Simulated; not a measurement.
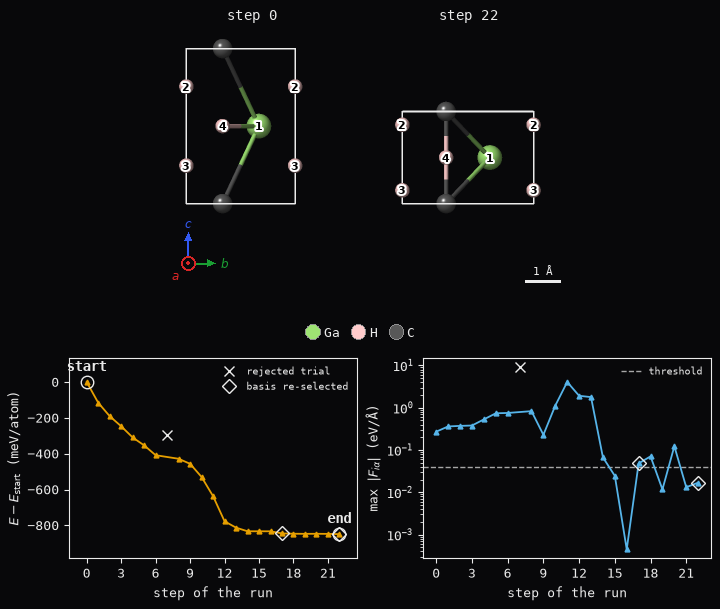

First and last geometry of a relaxation of crystalline GaH$_{3}$C (a generated structure, set up in P-6m2) (coarse preliminary run), with the history of the run. Style: ball-and-stick. Shown: the cell of the calculation, along the a axis.

The calculation used DFT PBE, scalar-relativistic, plane waves, PAW. Settings: plane-wave cutoff 420 eV; k-point mesh 6 × 6 × 4; occupations gaussian; smearing width 0.1 eV; collinear spin; cell and atoms relaxed; force threshold 0.04 eV/Å; at most 70 steps.

Read the history and describe the run.

It converged. Over 19 accepted moves (22 points after the start) the energy falls by 849 meV per atom. The largest force component goes from 0.27 to 0.017 eV/Å. Pressure: −14.25 GPa at the start and 0.14 GPa at the end. The line search rejected the trial step at point 7 of the run, counted from 0. At 2 points the geometry stayed and the basis and grid were re-selected for the new cell (energy shift of 11.9 meV per atom at most each time). The largest moves relative to the cell, 0.27 Å, are those of H atoms. Ga and C stay in place. The drawn cell changes as follows: a = b 3.597 → 4.339 Å (+20.6 %), c 4.441 → 2.637 Å (−40.6 %); the volume changes by −13.6 %. Some distances before and after: Ga–Ga 4.441 → 2.637 Å, H–H 2.174 → 0.760 Å, C–H 2.220 → 1.319 Å, Ga–H 2.077 → 2.505 Å. New near contacts form: C–H (2.22 → 1.32 Å), H–H (2.17 → 0.76 Å). The space group stays P-6m2 (No. 187). The program noted that the starting moments weren't kept. The run may lie on a higher electronic state than the lowest, so the end point isn't shown to be the ground-state structure.

| step | E − E(0), meV/atom | largest force component, eV/Å | pressure, GPa | volume, Å³/atom | note |
| --- | --- | --- | --- | --- | --- |
| 0 | 0.00 | 0.2723 | -14.25 | 9.951 |  |
| 1 | -115.34 | 0.3618 | -12.67 | 8.675 |  |
| 2 | -190.39 | 0.3729 | -9.11 | 7.827 |  |
| 3 | -246.76 | 0.3802 | -5.82 | 7.267 |  |
| 4 | -309.30 | 0.5307 | -3.25 | 6.925 |  |
| 5 | -353.41 | 0.7401 | 1.91 | 6.647 |  |
| 6 | -408.38 | 0.7535 | 6.88 | 6.708 |  |
| 7 | -295.55 | 9.2669 | 15.31 | 6.920 | rejected |
| 8 | -428.23 | 0.8320 | 2.79 | 7.085 |  |
| 9 | -456.41 | 0.2290 | 0.56 | 7.361 |  |
| 10 | -529.99 | 1.1257 | -0.60 | 7.624 |  |
| 11 | -637.18 | 4.0734 | 1.16 | 7.846 |  |
| 12 | -777.36 | 1.9192 | 2.36 | 7.662 |  |
| 13 | -812.93 | 1.7874 | 8.37 | 7.500 |  |
| 14 | -833.15 | 0.0672 | 0.58 | 7.944 |  |
| 15 | -833.21 | 0.0246 | 0.17 | 8.001 |  |
| 16 | -833.21 | 0.0004 | 0.01 | 8.020 |  |
| 17 | -845.11 | 0.0483 | 1.42 | 8.020 | same geometry, new basis |
| 18 | -846.80 | 0.0710 | 0.41 | 8.267 |  |
| 19 | -847.46 | 0.0117 | 0.14 | 8.450 |  |
| 20 | -847.12 | 0.1231 | -0.21 | 8.757 |  |
| 21 | -847.68 | 0.0132 | 0.00 | 8.601 |  |
| 22 | -849.12 | 0.0170 | 0.14 | 8.601 | same geometry, new basis |

Time and hardware: the PBE cell relaxation behind this (5 atoms in its input) took 2.3 min of wall time on one thread of Intel Xeon Platinum 8488C (Sapphire Rapids), with a peak memory of 0.39 GiB. Command: `dft run input.yaml --threads 1 --pin off --max-ram 2048MiB --backend cpu --events-out ev --progress --plain --runs-dir out`. The host was shared, so the time is rough. The program was a development build.
